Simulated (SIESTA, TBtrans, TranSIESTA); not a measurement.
# Transport through Nb chain with one bond drawn out by 2.0 Å, part 2 of 4

How does Nb chain with one bond drawn out by 2.0 Å carry current as the voltage rises? The current runs along the third cell vector; the first and last atoms are layers of the leads.

SIESTA 5.4.2, TranSIESTA 5.4.2 and TBtrans 5.4.2; PBEsol, numerical atomic orbitals (SZP), PseudoDojo norm-conserving files converted to PSML; Green functions with half-infinite leads (the session's first sound run).

So far. Step 2 (The electrode): SIESTA lists orbital radii in bohr. The longest on the lead's atoms, 7.91 bohr, is 4.18 Å, so two such orbitals overlap up to 8.37 Å; the nearest atoms of layers two apart are 11.75 Å apart. The projectors of the pseudopotentials let the Hamiltonian reach a little farther than the overlap. Step 3 (Self-consistent junction, 0 V, case first run): The open region is not held to a fixed charge; it ends 0.021 electron over neutrality, which is small.

## (4) T(E) at 0 V, case first run

This step: PBEsol, numerical atomic orbitals (SZP), PseudoDojo norm-conserving files converted to PSML; open system by non-equilibrium Green functions (TBtrans 5.4.2).

T(E) comes from the Green function of the saved Hamiltonian with both leads attached, energy by energy.

Contents of TBT.fdf:

```
TS.Voltage 0 eV
%block TBT.k
  1 0 0 0.0
  0 1 0 0.0
  0 0 1 0.0
%endblock TBT.k
%block TBT.Contour.line
  from -2.0125 eV to 2.0125 eV
  delta 0.025 eV
  method mid-rule
%endblock TBT.Contour.line
TBT.T.Bulk true
TBT.DOS.Gf true
TBT.T.Eig 3
TBT.Elecs.Eta 0.0001 eV
TBT.DOS.A true
TBT.Current.Orb true
%include DEV.fdf
```

Command:

```console
OMP_NUM_THREADS=1 mpirun -n 4 tbtrans TBT.fdf > main.tbt0.out
```

Output:

```text
[set-up: chosen lines alone; mixer, timer, moment and ruler lines and repeats of a warning are left out throughout]
                           *  WELCOME TO TBtrans  *
reinit: Reading from file TBT.fdf
reinit: System Label: DEV
tbt: Number of transport k-points = 1
tbt: Electronic temperature (reference)             =  300.0000 K
tbt: No applied bias
tbt:           >> Electrodes <<
tbt: >> Left
tbt:   Chemical shift                               =    0.000000 eV
tbt:   Electronic temperature                       =  300.000000 K
tbt:   Electrode self-energy imaginary Eta          =  0.1000E-03 eV
tbt: >> Right
tbt:   Chemical shift                               =    0.000000 eV
tbt:   Electronic temperature                       =  300.000000 K
tbt:   Electrode self-energy imaginary Eta          =  0.1000E-03 eV
ts:              >> TBtrans contour <<
 Left principal cell is perfect!
 Right principal cell is perfect!
Region (4): [A]-device
  [ 5 -- 8 ]
  [ 1 -- 4 ]
  [ 5 -- 7 ]
  [ 9 -- 12 ]
  [ 6 -- 8 ]
Region (3): [TRI] device region
tbt: [memory] sum of electrode and sparse: 528.750 kB
tbt: Estimated file size of DEV.TBT.nc: 1.338 MB
[...]
Currents (ensure entire Fermi function window):
Left -> Right, V [V] / I [A]:  0.00000     V /  0.00000     A
Left -> Right, V [V] / P [W]:  0.00000     V /  0.00000     W
```

The job ended after 1.4 s (4 MPI ranks of Arm Neoverse V1, shared host; peak memory 0.18 GiB).

This step gave:

```yaml
transmission_at_the_fermi_level: 0.8455
open_channels_of_the_lead: 5.997
conductance: 0.8450 G₀
thermopower: -0.9277 μV/K
```

One spin. The transmission by energy, zero at the Fermi level:

| energy (eV) | transmission |
| --- | --- |
| -2.000 | 0.0968 |
| -1.800 | 0.140 |
| -1.600 | 0.201 |
| -1.400 | 0.343 |
| -1.200 | 0.471 |
| -1.000 | 0.587 |
| -0.800 | 0.681 |
| -0.600 | 0.745 |
| -0.400 | 0.785 |
| -0.200 | 0.816 |
| 0.000 | 0.846 |
| 0.200 | 0.862 |
| 0.400 | 0.880 |
| 0.600 | 0.902 |
| 0.800 | 0.924 |
| 1.000 | 0.946 |
| 1.200 | 0.967 |
| 1.400 | 0.986 |
| 1.600 | 0.999 |
| 1.675 | 1.00 |
| 1.800 | 0.996 |
| 2.000 | 0.973 |

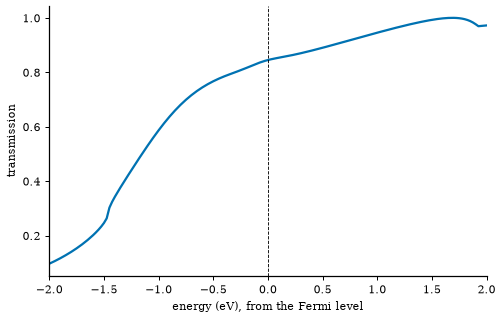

Transmission, plotted against energy.

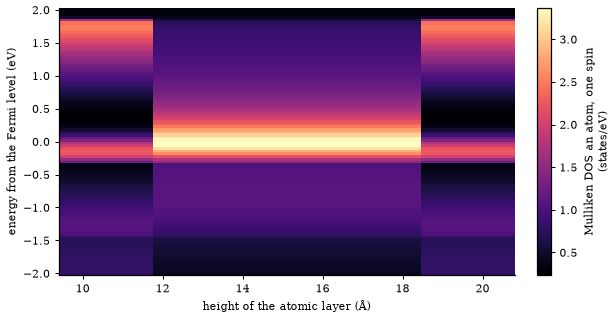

Mulliken DOS an atom, one spin over height of the atomic layer and energy from the Fermi level.

One spin. Table of open channels of the lead by energy, zero at the Fermi level:

```csv
energy (eV),open channels of the lead
-2.000,3.00
-1.800,3.00
-1.600,3.00
-1.400,4.00
-1.200,4.00
-1.000,4.00
-0.800,4.00
-0.600,4.00
-0.400,4.00
-0.200,6.00
0.000,6.00
0.200,6.00
0.400,6.00
0.600,6.00
0.800,6.00
1.000,6.00
1.200,6.00
1.400,6.00
1.600,6.00
1.800,5.99
2.000,2.00
```

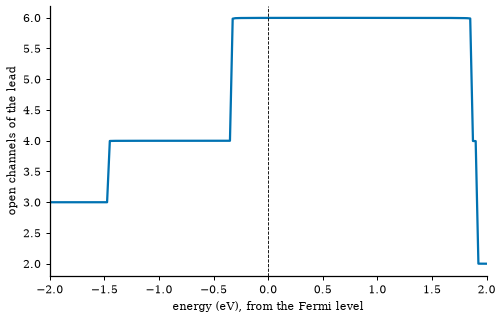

Open channels of the lead, plotted against energy.

One spin; device region. Table of density of states, device by energy, zero at the Fermi level; read off at these points:

| energy (eV) | density of states, device (states/eV) |
| --- | --- |
| -2.00 | 2.41 |
| -1.80 | 2.55 |
| -1.60 | 2.61 |
| -1.40 | 3.57 |
| -1.20 | 4.03 |
| -1.15 | 4.03 |
| -1.00 | 3.92 |
| -0.80 | 3.58 |
| -0.60 | 3.17 |
| -0.40 | 2.79 |
| -0.20 | 9.09 |
| -0.08 | 10.8 |
| 0.00 | 9.93 |
| 0.20 | 6.07 |
| 0.40 | 4.29 |
| 0.60 | 3.84 |
| 0.80 | 3.93 |
| 1.00 | 4.29 |
| 1.20 | 4.81 |
| 1.40 | 5.48 |
| 1.60 | 6.28 |
| 1.72 | 6.65 |
| 1.80 | 6.33 |
| 2.00 | 1.16 |

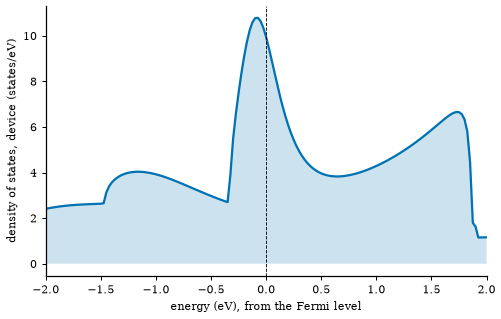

Density of states, device against energy.

The eigenchannel transmission by energy, zero at the Fermi level:

```csv
energy (eV),channel 1,channel 2,channel 3
-2.000,0.0948,0.00103,0.00103
-1.800,0.137,0.00173,0.00173
-1.600,0.196,0.00266,0.00266
-1.400,0.335,0.00382,0.00382
-1.200,0.458,0.00518,0.00518
-1.000,0.569,0.00666,0.00666
-0.800,0.657,0.00818,0.00818
-0.600,0.717,0.00965,0.00965
-0.400,0.755,0.0110,0.0110
-0.200,0.780,0.0123,0.0123
0.000,0.801,0.0135,0.0135
0.200,0.821,0.0147,0.0147
0.400,0.841,0.0158,0.0158
0.600,0.862,0.0171,0.0171
0.800,0.883,0.0184,0.0184
1.000,0.903,0.0199,0.0199
1.200,0.922,0.0215,0.0215
1.400,0.938,0.0228,0.0228
1.600,0.952,0.0225,0.0225
1.800,0.964,0.0155,0.0155
2.000,0.972,3.4e-4,3.3e-9
```

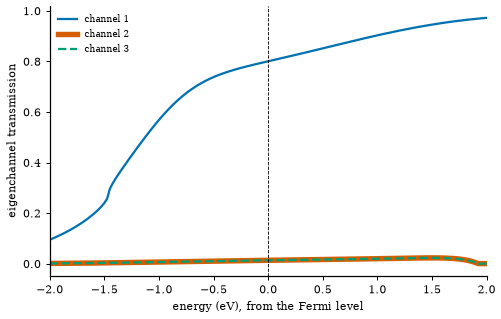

Eigenchannel transmission against energy.

The conductance is 0.845 G0. The largest eigenchannels at the Fermi level pass 0.80, 0.014 and 0.014. By hand: With G0 = 2e²/h = 77.48 µS, G = 0.845 × 77.48 µS = 65.5 µS, a resistance of 15.3 kΩ. Mott's formula S = −(π²k²T/3e) d ln T/dE has the factor 7.33 µV/K × eV at 300 K; T(−0.05 eV) = 0.8397 and T(+0.05 eV) = 0.8501 give a slope of 0.123 per eV and S ≈ -0.904 µV/K, against -0.928 from the full integral.

## (5) The open system under bias, bias 0.2 V

This step: PBEsol, numerical atomic orbitals (SZP), PseudoDojo norm-conserving files converted to PSML; open system by non-equilibrium Green functions (TranSIESTA 5.4.2).

The lower lead's level is set to +0.1 eV and the upper one's to -0.1 eV. The run starts from the density of the voltage before, since a large jump in bias often fails to converge.

Contents of DEV.fdf:

```
SystemLabel DEV
NumberOfAtoms 12
NumberOfSpecies 1
%block ChemicalSpeciesLabel
  1 41 Nb
%endblock ChemicalSpeciesLabel
LatticeConstant 1.0 Ang
%block LatticeVectors
  9.000000 0.000000 0.000000
  0.000000 9.000000 0.000000
  0.000000 0.000000 30.200000
%endblock LatticeVectors
AtomicCoordinatesFormat Ang
%block AtomicCoordinatesAndAtomicSpecies
  4.500000 4.500000 1.175000 1
  4.500000 4.500000 3.525000 1
  4.500000 4.500000 5.875000 1
  4.500000 4.500000 8.225000 1
  4.500000 4.500000 10.575000 1
  4.500000 4.500000 12.925000 1
  4.500000 4.500000 17.275000 1
  4.500000 4.500000 19.625000 1
  4.500000 4.500000 21.975000 1
  4.500000 4.500000 24.325000 1
  4.500000 4.500000 26.675000 1
  4.500000 4.500000 29.025000 1
%endblock AtomicCoordinatesAndAtomicSpecies
XC.Functional GGA
XC.Authors PBEsol
PAO.BasisSize SZP
PAO.EnergyShift 0.01 Ry
PAO.SplitNorm 0.15
Mesh.Cutoff 300 Ry
ElectronicTemperature 300 K
Spin non-polarized
MaxSCFIterations 120
SCF.MustConverge true
SCF.DM.Tolerance 0.002
SCF.H.Tolerance 0.03 eV
TS.SCF.DM.Tolerance 0.0001
TS.SCF.H.Tolerance 3.675e-04 Ry
SCF.Mixer.Method Pulay
SCF.Mixer.Weight 0.1
SCF.Mixer.History 4
WriteMullikenPop 1
%block kgrid.MonkhorstPack
  1 0 0 0.0
  0 1 0 0.0
  0 0 5 0.0
%endblock kgrid.MonkhorstPack
%block TS.Elecs
  Left
  Right
%endblock TS.Elecs
%block TS.Elec.Left
  HS ELEC.TSHS
  DM-init bulk
  chemical-potential Left
  semi-inf-direction -A3
  electrode-position 1
  bulk true
  Eta 0.0001 eV
  Out-of-core true
  tbt.Out-of-core false
%endblock TS.Elec.Left
%block TS.Elec.Right
  HS ELEC.TSHS
  DM-init bulk
  chemical-potential Right
  semi-inf-direction +A3
  electrode-position end -1
  bulk true
  Eta 0.0001 eV
  Out-of-core true
  tbt.Out-of-core false
%endblock TS.Elec.Right
%block TS.ChemPots
  Left
  Right
%endblock TS.ChemPots
%block TS.ChemPot.Left
  mu V/2
  contour.eq
    begin
      C-Left
      T-Left
    end
%endblock TS.ChemPot.Left
%block TS.Contour.C-Left
  part circle
  from -80.0 eV + V/2 to -10 kT + V/2
  points 40
  method g-legendre
%endblock TS.Contour.C-Left
%block TS.Contour.T-Left
  part tail
  from prev to inf
  points 10
  method g-fermi
%endblock TS.Contour.T-Left
%block TS.ChemPot.Right
  mu -V/2
  contour.eq
    begin
      C-Right
      T-Right
    end
%endblock TS.ChemPot.Right
%block TS.Contour.C-Right
  part circle
  from -80.0 eV - V/2 to -10 kT - V/2
  points 40
  method g-legendre
%endblock TS.Contour.C-Right
%block TS.Contour.T-Right
  part tail
  from prev to inf
  points 10
  method g-fermi
%endblock TS.Contour.T-Right
TS.Elecs.Neglect.Principal true
TS.Contours.Eq.Pole 2.5 eV
%block TS.Contours.nEq
  neq
%endblock TS.Contours.nEq
%block TS.Contour.nEq.neq
  part line
  from -|V|/2 - 5 kT to |V|/2 + 5 kT
  delta 0.02 eV
  method mid-rule
%endblock TS.Contour.nEq.neq
SaveElectrostaticPotential true
DM.UseSaveDM true
SolutionMethod transiesta
TS.Voltage 0.2 eV
TS.SCF.dQ.Converge false
TS.Contours.nEq.Eta 0.005 eV
```

Command:

```console
OMP_NUM_THREADS=1 mpirun -n 4 siesta DEV.fdf > main.scf0.2.out
```

Output:

```text
[set-up: chosen lines alone; mixer, timer, moment and ruler lines and repeats of a warning are left out throughout]
                           *  WELCOME TO SIESTA  *
reinit: Reading from file DEV.fdf
reinit: System Label: DEV
Semicore shell(s) with  8 electrons included in the valence for Nb
# WARNING: This information might be incomplete!
siesta: System type = chain
initatomlists: Number of atoms, orbitals, and projectors:     12   156   216
redata: Spin configuration                          = none
redata: Mesh Cutoff                                 =   300.0000 Ry
redata: Max. number of SCF Iter                     =      120
Total number of electrons:   156.000000
siesta: k-grid: Number of k-points = 3
ts: Voltage                                         =    0.2000 Volts
ts: Electronic temperature                          =  300.000000 K
ts: Solution method                                 =    BTD
ts:           >> Electrodes <<
ts: >> Left
ts:   Semi-infinite direction for electrode         = negative wrt. E3
ts:   Chemical shift                                =    0.100000 eV
ts:   Electronic temperature                        =  300.000000 K
ts:   Bulk H, S in electrode region                 =    T
ts: >> Right
ts:   Semi-infinite direction for electrode         = positive wrt. E3
ts:   Chemical shift                                =   -0.100000 eV
ts:   Electronic temperature                        =  300.000000 K
ts:   Bulk H, S in electrode region                 =    T
ts:            >> Residual contour <<
ts:    Number of poles                              =   16
ts:    Number of poles                              =   16
ts:          >> Equilibrium contour <<
ts:         >> non-Equilibrium contour <<
 Left principal cell is perfect!
 Right principal cell is perfect!
Attempting to read DM, EDM from TSDE file... Succeeded...
                     *  WELCOME TO TRANSIESTA  *
InitMesh: MESH = 96 x 96 x 320 = 2949120
InitMesh: Mesh cutoff (required, used) =   300.000   310.305 Ry
[...]
transiesta: Charge distribution, target =    156.00000
Total charge                  [Q]  :    156.02057
Device                        [D]  :     51.10412
Left                          [E1] :    51.13080
Left                 / device [C1] :     0.89282
Right                         [E2] :    51.13080
Right                / device [C2] :     0.89284
Other                         [O]  :      0.86920
Excess charge                [dQ]  :  2.05713E-02
ts-q:         D        E1        C1        E2        C2         dQ
ts-q:    51.021    51.131     0.942    51.131     0.818 -0.886E-01
[...]
iscf     Eharris(eV)        E_KS(eV)     FreeEng(eV)     dDmax    Ef(eV) dHmax(eV)
ts-scf:    1   -25892.331554   -25904.060773   -25904.060773  0.214104 -3.674675  8.555418
ts-q:    51.273    51.131     0.009    51.131     1.136 -0.452E+00
ts-scf:    2   -25545.513799   -25799.999648   -25799.999648  0.986441 -3.674675 36.036061
ts-q:    52.032    51.131     0.988    51.131     0.952  0.110E+01
ts-scf:    3   -25948.891098   -25912.678084   -25912.678084  0.536847 -3.674675 12.516327
ts-q:    50.742    51.131     0.937    51.131     0.915 -0.275E+00
ts-scf:    4   -25897.878269   -25907.869860   -25907.869860  0.186855 -3.674675  9.929478
ts-q:    51.286    51.131     0.923    51.131     0.900  0.240E+00
ts-scf:    5   -25912.837227   -25911.092984   -25911.092984  0.135079 -3.674675  3.899332
ts-q:    50.981    51.131     0.899    51.131     0.867 -0.122E+00
ts-scf:    6   -25904.550150   -25908.950186   -25908.950186  0.148978 -3.674675  2.812460
ts-q:    51.093    51.131     0.901    51.131     0.884  0.871E-02
ts-scf:    7   -25911.114781   -25910.135747   -25910.135747  0.050090 -3.674675  0.470736
ts-q:    51.139    51.131     0.899    51.131     0.881  0.500E-01
ts-scf:    8   -25910.268062   -25910.213696   -25910.213696  0.024318 -3.674675  0.611426
ts-q:    51.051    51.131     0.896    51.131     0.882 -0.407E-01
ts-scf:    9   -25909.404017   -25909.832463   -25909.832463  0.012513 -3.674675  0.653369
ts-q:    51.100    51.131     0.901    51.131     0.885  0.167E-01
ts-scf:   10   -25910.588958   -25910.210382   -25910.210382  0.010364 -3.674675  0.084128
ts-q:    51.108    51.131     0.899    51.131     0.887  0.245E-01
ts-scf:   11   -25910.271608   -25910.241150   -25910.241150  0.005798 -3.674675  0.138722
ts-q:    51.105    51.131     0.900    51.131     0.886  0.210E-01
[... further lines left out ...]
ts-q:    51.106    51.131     0.900    51.131     0.886  0.219E-01
ts-scf:   15   -25910.235880   -25910.228348   -25910.228348  0.000545 -3.674675  0.015190
ts-q:    51.106    51.131     0.899    51.131     0.886  0.225E-01
ts-scf:   16   -25910.225522   -25910.226862   -25910.226862  0.000470 -3.674675  0.033480
ts-q:    51.106    51.131     0.899    51.131     0.886  0.220E-01
ts-scf:   17   -25910.227300   -25910.227163   -25910.227163  0.000357 -3.674675  0.016082
ts-q:    51.103    51.131     0.899    51.131     0.886  0.186E-01
ts-scf:   18   -25910.176538   -25910.202150   -25910.202150  0.000752 -3.674675  0.018981
ts-q:    51.102    51.131     0.899    51.131     0.886  0.185E-01
ts-scf:   19   -25910.230317   -25910.216278   -25910.216278  0.000773 -3.674675  0.022907
ts-q:    51.105    51.131     0.899    51.131     0.886  0.213E-01
ts-scf:   20   -25910.231515   -25910.223658   -25910.223658  0.000438 -3.674675  0.011123
ts-q:    51.104    51.131     0.899    51.131     0.886  0.205E-01
ts-scf:   21   -25910.214018   -25910.218908   -25910.218908  0.000194 -3.674675  0.005884
ts-q:    51.105    51.131     0.899    51.131     0.886  0.208E-01
ts-scf:   22   -25910.219502   -25910.219197   -25910.219197  0.000191 -3.674675  0.007700
ts-q:    51.105    51.131     0.899    51.131     0.886  0.209E-01
ts-scf:   23   -25910.220539   -25910.219843   -25910.219843  0.000081 -3.674675  0.007742
ts-q:    51.103    51.131     0.899    51.131     0.886  0.188E-01
ts-scf:   24   -25910.206052   -25910.213162   -25910.213162  0.000385 -3.674675  0.021369
ts-q:    51.105    51.131     0.899    51.131     0.886  0.206E-01
ts-scf:   25   -25910.224973   -25910.218899   -25910.218899  0.000420 -3.674675  0.003500
ts-q:    51.105    51.131     0.899    51.131     0.886  0.206E-01
ts-scf:   26   -25910.217956   -25910.218429   -25910.218429  0.000029 -3.674675  0.003100
SCF Convergence by DM+H criterion
max |DM_out - DM_in|         :     0.0000294018
max |H_out - H_in|      (eV) :     0.0031000425
     Q(TS) - Q(dev)          :     0.0206243841
SCF cycle converged after 26 iterations
[...]
siesta: E_KS(eV) =           -20254.1032
[...]
Max    2.357832    constrained
[...]
Max    2.357832    constrained
[...]
transiesta: Charge distribution, target =    156.00000
Total charge                  [Q]  :    156.02062
Device                        [D]  :     51.10452
Left                          [E1] :    51.13080
Left                 / device [C1] :     0.89925
Right                         [E2] :    51.13080
Right                / device [C2] :     0.88606
Other                         [O]  :      0.86920
Excess charge                [dQ]  :  2.06244E-02
[...]
siesta: Final energy (eV):
siesta:  Band Struct. =   -4204.698545
siesta:       Kinetic =    5981.139267
siesta:       Hartree =   14233.293599
siesta:         Edftu =       0.000000
siesta:       Eso     =       0.000000
siesta:    Ext. field =       0.000000
siesta:         Exch. =   -3897.840177
siesta:         Corr. =    -305.972832
siesta:     Bulk bias =       0.000000
siesta:   Exch.-corr. =   -4203.813009
siesta:  Ion-electron =  -35478.299174
siesta:       Ion-ion =    -786.423884
siesta:       Ekinion =       0.000000
siesta: D3 dispersion =       0.000000
siesta:         Total =  -20254.103202
ts:         E-dN  =       0.143579
ts:     Band Stru =   -1402.607806
ts:       Kinetic =    1994.335125
ts:      Ion-elec =  -37147.610259
ts:         Total =  -25910.218429
siesta:         Fermi =      -3.674675
siesta: Atomic forces (eV/Ang):
siesta:      1    0.000000   -0.000000   -0.080544
siesta:      2    0.000000   -0.000000    0.016790
siesta:      3    0.000000    0.000000    0.280723
siesta:      4   -0.000000   -0.000000    0.213814
siesta:      5    0.000000   -0.000000    2.227260
siesta:      6    0.000000   -0.000000   -2.319337
siesta:      7   -0.000000   -0.000000    2.168815
siesta:      8   -0.000000    0.000000   -2.357832
siesta:      9    0.000000    0.000000    0.008996
siesta:     10    0.000000   -0.000000   -0.155243
siesta:     11   -0.000000    0.000000   -0.009002
siesta:     12   -0.000000   -0.000000   -0.100429
siesta: ----------------------------------------
siesta:    Tot    0.000000   -0.000000   -0.105989
[...]
WARNING: BASIS_ENTHALPY and BASIS_HARRIS_ENTHALPY files are deprecated. They will be removed in future releases.
[...]
Mulliken Atomic Populations:
Atom #   charge [q] valence [e]  Species
     1     0.000000   13.000000  Nb
     2    -0.000011   13.000011  Nb
     3    -0.009944   13.009944  Nb
     4    -0.005071   13.005071  Nb
     5    -0.086154   13.086154  Nb
     6     0.080799   12.919201  Nb
     7     0.091821   12.908179  Nb
     8    -0.083636   13.083636  Nb
     9    -0.001106   13.001106  Nb
    10    -0.007318   13.007318  Nb
    11    -0.000003   13.000003  Nb
    12    -0.000000   13.000000  Nb
--------------------
 Total    -0.020624
[...]
dhscf: Vacuum level (max, mean) =    0.043960   -0.090550 eV
[...]
Job completed
Job completed
```

Elapsed: 27 s, on 4 MPI ranks; peak memory 1.1 GiB.

The potential energy less that at 0 V, bias 0.2 V oscillates, so the rows of the table below give means over windows of 2 Å about each position, cut where the curve ends. Its maxima inside the range that stand out by 2 % of the span (Å: eV): 8.4: 0.107, 10.5: 0.104, 12.9: 0.116, 18.5: -0.0675, 20.6: -0.0912, 25.3: -0.0955. Its minima: 5.0: 0.0950, 9.5: 0.0915, 11.7: 0.0690, 17.2: -0.112, 19.7: -0.102, 21.9: -0.107.

Electrostatic, mean over the points within 1.5 Å of the atoms' projections. Potential energy less that at 0 V, bias 0.2 V against z; means over each step:

```
z (Å)  potential energy less that at 0 V, bias 0.2 V (eV)
    0                                              0.0994
    2                                              0.0974
    4                                              0.0955
    6                                              0.0961
    8                                               0.103
   10                                              0.0972
   12                                              0.0887
   14                                              0.0617
   16                                             -0.0496
   18                                             -0.0889
   20                                             -0.0951
   22                                              -0.103
   24                                             -0.0969
   26                                             -0.0959
   28                                             -0.0978
   30                                             -0.0998
```

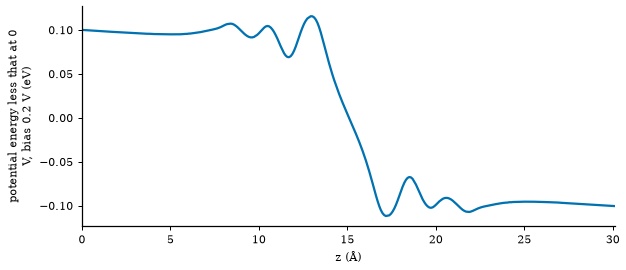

Potential energy less that at 0 V, bias 0.2 V, plotted against z.

The open region is not held to a fixed charge; it ends 0.021 electron over neutrality, which is small.

[end of part 2 of 4]

[Logs are printed without paths, hosts, clocks, repeated set-up lines and the standing remarks that a program may print on its own settings, such as how far it seeks lower states.]

[Hosts, paths, dates, database ids (printed as entryN), source tags and the programs' standing remarks are cut or masked in the printed files.]

[The hand estimate by Mott's formula is printed only where it lies within 25 % of the full integral.]
